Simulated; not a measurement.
## CH$_{6}$Al (charge −1): energy and gradient calculation

The run: energy and gradient calculation of CH$_{6}$Al, charge −1. Method and program: CCSDT/ANO-RCC-VDZ, RHF, sfX2C.

The geometry comes from this level: GFN2-xTB. Figures and captions count atoms from 1; the log counts them from 0 in places.

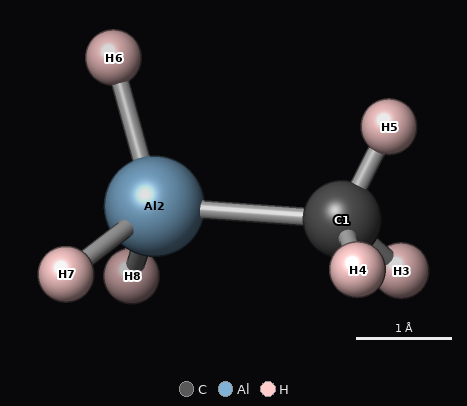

*The input geometry (ball-and-stick view, seen at a tilt; atoms are numbered from 1 in the order of the input). Sticks mark near contacts.*

Bond lengths as drawn: Al–C 2.05 Å, Al–H 1.63 Å and C–H 1.10 Å.

### Input
```yaml
crystal:
  periodic: [false, false, false]
  atoms:
    - symbol: C
      position_ang: [-0.185370, 0.110880, -1.047660]
    - symbol: Al
      position_ang: [0.169610, -0.101930, 0.963040]
    - symbol: H
      position_ang: [-0.521810, -0.816370, -1.536220]
    - symbol: H
      position_ang: [0.700640, 0.430360, -1.617480]
    - symbol: H
      position_ang: [-0.960790, 0.856480, -1.281010]
    - symbol: H
      position_ang: [-0.795660, 0.899680, 1.806550]
    - symbol: H
      position_ang: [1.722010, 0.255820, 1.292680]
    - symbol: H
      position_ang: [-0.128620, -1.634930, 1.420110]
basis:
  gaussian:
    orbitals: ANO-RCC-VDZ.json
    fitting:
      mean_field: def2-universal-jkfit
      correlation: cc-pVTZ-rifit
total_charge: -1
hamiltonian:
  pseudopotentials:
    relativity: scalar
correlation:
  method: ccsdt
  diis_vectors: 1
output:
  forces: true
  orbitals: {seedname: orbitals}
```

Machine: 1 thread of Arm Neoverse V2, 128 GiB of memory available, shared host.

Run as:
```bash
dft run input.yaml --threads 1 --pin off --max-ram 2610MiB --events-out events.jsonl --progress --plain --runs-dir runs
```

### What the program printed
```
Functional definition: HF
  name "HF"
  exchange = exact_x
  correlation = 0
311 factors; integrals over basis functions are off by at most 4.1e-2 eV
383 factors; integrals over basis functions are off by at most 7.6e-2 eV
mean field evaluation 1: about -7718.8385 eV, gradient 1.3e1 eV
mean field evaluation 2: about -7719.5192 eV, gradient 2.8e0 eV
mean field evaluation 4: about -7719.5602 eV, gradient 1.8e-1 eV
mean field evaluation 8: about -7719.5193 eV, gradient 2.8e0 eV
mean field -7719.56045580 eV, -283.6886142447 hartree, gradient 3.8e-7 eV, S^2 0.000000; 0 other end points of the search recorded, 0 dependent functions left out
6 core orbitals not correlated: weight in the atoms' cores, before any rotation towards them, 1.000 or more for the frozen orbitals, at most 0.000 for the correlated occupied ones
reference -7719.56045580 eV, -283.6886142447 hartree; 7, 7 occupied and 21, 21 virtual orbitals, 383 factors
second order -3.87399542 eV of doubles, -0.00000000 eV of singles
cycle   1  -4.43121392 eV  change   -5.6e-1 eV  update   7.0e-2
cycle   2  -4.79081992 eV  change   -3.6e-1 eV  update   2.8e-2
cycle   3  -4.81984783 eV  change   -2.9e-2 eV  update   8.3e-3
cycle   4  -4.83511714 eV  change   -1.5e-2 eV  update   3.1e-3
cycle   5  -4.83607513 eV  change   -9.6e-4 eV  update   1.4e-3
cycle   6  -4.83816628 eV  change   -2.1e-3 eV  update   6.0e-4
cycle   7  -4.83843165 eV  change   -2.7e-4 eV  update   2.9e-4
cycle   8  -4.83879918 eV  change   -3.7e-4 eV  update   1.4e-4
cycle   9  -4.83890800 eV  change   -1.1e-4 eV  update   7.7e-5
cycle  10  -4.83899688 eV  change   -8.9e-5 eV  update   4.0e-5
cycle  11  -4.83902403 eV  change   -2.7e-5 eV  update   2.1e-5
cycle  12  -4.83904375 eV  change   -2.0e-5 eV  update   1.1e-5
cycle  13  -4.83905208 eV  change   -8.3e-6 eV  update   6.4e-6
cycle  14  -4.83905772 eV  change   -5.6e-6 eV  update   3.5e-6
cycle  15  -4.83905992 eV  change   -2.2e-6 eV  update   2.0e-6
cycle  16  -4.83906133 eV  change   -1.4e-6 eV  update   1.1e-6
cycle  17  -4.83906201 eV  change   -6.8e-7 eV  update   6.2e-7
the calculation of the forces begins
Total energy: -7724.39951781 eV, -283.8664464934 hartree
Relativity: scalar
Atom 0 at    -0.185370     0.110880    -1.047660 Å, force    -0.014715     0.014162    -0.110447 eV/Å
Atom 1 at     0.169610    -0.101930     0.963040 Å, force    -0.109578     0.057942    -0.609626 eV/Å
Atom 2 at    -0.521810    -0.816370    -1.536220 Å, force    -0.166427    -0.608794    -0.043581 eV/Å
Atom 3 at     0.700640     0.430360    -1.617480 Å, force     0.600174     0.172215    -0.098011 eV/Å
Atom 4 at    -0.960790     0.856480    -1.281010 Å, force    -0.441936     0.438731     0.114619 eV/Å
Atom 5 at    -0.795660     0.899680     1.806550 Å, force    -0.384148     0.401063     0.370193 eV/Å
Atom 6 at     1.722010     0.255820     1.292680 Å, force     0.631416     0.141971     0.163263 eV/Å
Atom 7 at    -0.128620    -1.634930     1.420110 Å, force    -0.114786    -0.617289     0.213590 eV/Å
Dipole moment:    -0.128686     0.077825    -0.728414 e Å
```

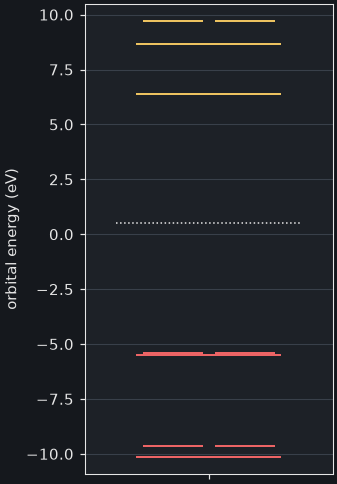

*Orbital energies near the frontier (SCF reference); the dotted line parts filled from empty levels, and levels within 0.02 eV of each other stand side by side.*

Highest filled −5.39 eV, lowest empty 6.40 eV, 11.79 eV apart.

### Summary

- outcome: converged
- total energy: −283.866446 hartree
- SCF energy: −283.688614 hartree
- MP2 energy: −283.830981 hartree
- correlation energy: −0.177832 hartree
- basis functions: 34
- largest force: 0.667 eV/Å
- T1 diagnostic: 0.008
- SCF solution under orbital rotations: stable
- HOMO of the SCF reference: −5.39 eV
- LUMO of the SCF reference: 6.40 eV
- wall time: 7.5 s
- peak memory: 0.16 GiB
